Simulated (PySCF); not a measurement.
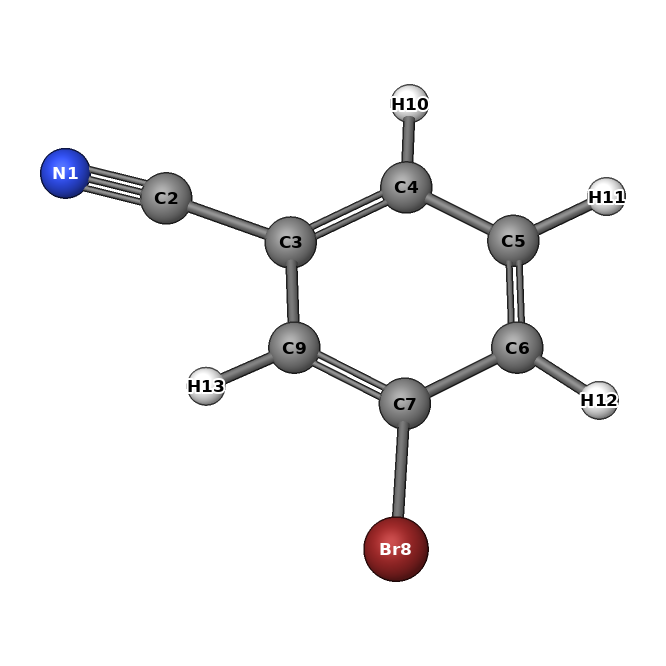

The questions are on isotropic NMR shieldings of the H atoms. Geometry: a frame of a GFN2-xTB molecular-dynamics simulation, not a minimum. Method: GIAO PBE0/pcSseg-1 NMR shielding, non-relativistic, gas phase (PySCF 2.14.0).

List the isotropic NMR shieldings of the H atoms.

```json
{"atom": "H10", "σ (ppm)": "24.15"}
{"atom": "H11", "σ (ppm)": "23.80"}
{"atom": "H12", "σ (ppm)": "22.99"}
{"atom": "H13", "σ (ppm)": "23.98"}
```

Time and hardware: the PBE0/pcSseg-1 NMR shielding run behind this (13 atoms in its input) took 79 s (wall time) on one thread (processor not recorded).
